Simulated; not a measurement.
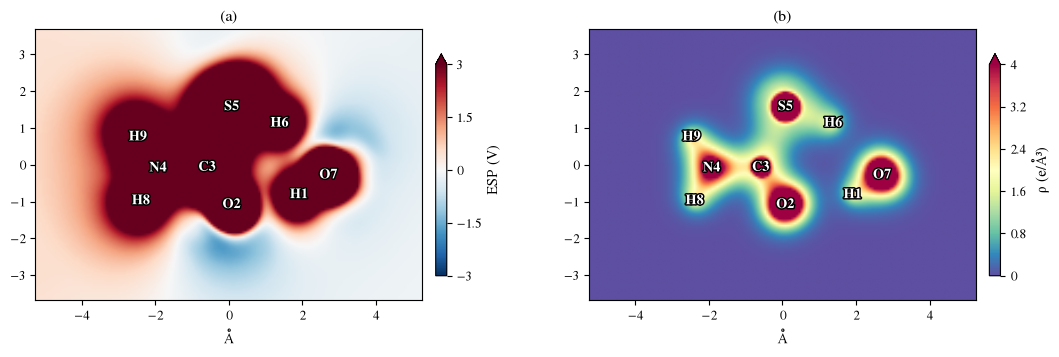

H2O···CH3NOS. (a) electrostatic potential; (b) electron density on the plane of atoms C3, N4 and H9.

The product side of a reaction path; geometry: PBE0-D4/def2-TZVP.

Level of theory: RKS PBE0-D4/def2-TZVPP.

```tsv
atom	x (Å)	y (Å)	z (Å)
H	-0.8188	-1.6660	-0.3083
O	0.7471	-0.7077	-0.2370
C	0.6303	0.4441	0.1348
N	1.6834	1.2724	0.2776
S	-0.9234	1.2149	0.5395
H	-1.6352	0.0884	0.2708
O	-1.7849	-1.7863	-0.2458
H	2.6015	0.9072	0.0933
H	1.5791	2.2117	0.6137
H	-2.0791	-1.9784	-1.1387
```

Q: What does the map show?

A:
- Atoms in the plane: H, O, C, N and S.
- O2···H1 (1.84 Å): the density falls to about 0.23 e/Å³ on the way: by its geometry a hydrogen bond between the two molecules, with no shared pair.
- C–O (1.22 Å): ρ at the midpoint is about 3.3 e/Å³.
- C–N (1.35 Å): ρ at the midpoint is about 2.4 e/Å³.
- C–S (1.78 Å): ρ is about 1.3 e/Å³ halfway.
- O–H (0.98 Å): the density is about 3.8 e/Å³ at the midpoint.
- Outside the dense part of the complex the potential is most negative (−1.7 V) near O2.

The PBE0-D4/def2-TZVPP run behind this (10 atoms in its input) took 2.3 s of wall time on 4 threads of AMD EPYC 7R43. The command was `dft run in.yaml --threads 4 --pin off --events-out ev --progress --plain --max-ram 9574MiB`. The host was shared with other jobs. The program was a development build.
